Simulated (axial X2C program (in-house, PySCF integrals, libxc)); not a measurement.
# OsO⁺: relativistic diatomic calculation

OsO⁺, single determinant with Ω = 5/2. Level asked for: PBE0, two-component X2C with atomic mean-field Coulomb and Gaunt terms, Os dyall-cv3z, O dyall-av3z (cores contracted) (axial X2C program (in-house, PySCF integrals, libxc)).

### Outcome

| quantity | value |
| --- | --- |
| outcome | not converged in a step after the SCF shown |
| hardware | 1 thread of AMD EPYC (Zen 3), 24 GiB of memory available, shared host |
| wall time | 15 s |
| peak memory | 0.85 GiB |

### What went wrong

The SCF whose log is shown converged, but a later step did not. The run therefore gave no full result.

### Input
```
{"zs": [76, 8], "q": 1, "bas": ["dyall-cv3z", "dyall-av3z"], "levels": ["PBE0", "HF", "BLYP"], "cc": true, "r0": 1.73, "thr": -2.0, "nmax": 90, "npts": 10, "nst": 2, "ntry": 6}
```

The line is the task of a batch: nuclear charges, charge, bases, the levels to run, a first guess of the distance and further settings. This report covers PBE0 with spin-orbit coupling. The log is that of the reference distance 1.656 Å, started from orbitals converged before.

Launched within a batch (the task file carries these settings):
```bash
python <driver script> task.json out
```

### Log
```
two-component X2C + atomic mean field  PBE0
basis functions 232  fitting functions 1164  grid points 5074
iter        total energy     max residual
   1     -17330.344773027     9.88e-05
   2     -17330.344773036     6.77e-05
   3     -17330.344773051     2.88e-05
   4     -17330.344773062     1.77e-05
   5     -17330.344773067     1.19e-05
converged
one-electron -24111.73777219  Coulomb 6955.29020027  exact exchange -86.78477237  xc functional -265.99648461  nuclear repulsion 194.28728517  atomic mean-field constant -15.40322934
```

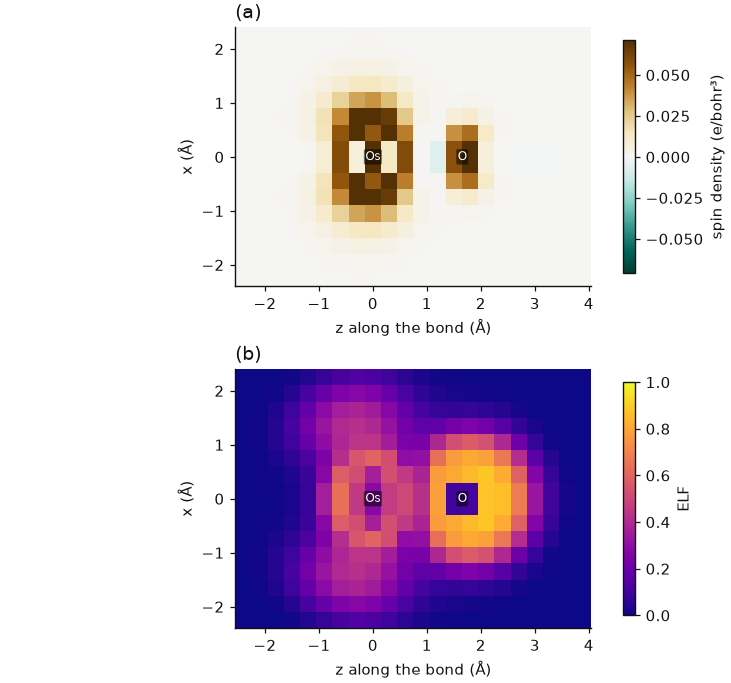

(a) spin density; (b) electron localisation function, in a plane that holds the axis, at 1.66 Å, on points 0.3 Å apart (one half computed, the other mirrored); the structure near the nuclei is finer than these points.

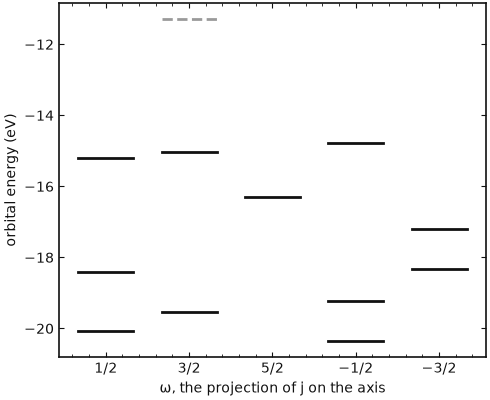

Orbital energies near the frontier at 1.66 Å, filled (solid) and empty (dashed). The highest filled spinor (−1/2; 47 % Os d, 36 % O p) lies at −14.79 eV, the lowest empty one (3/2; 66 % Os d, 21 % O p) at −11.30 eV.
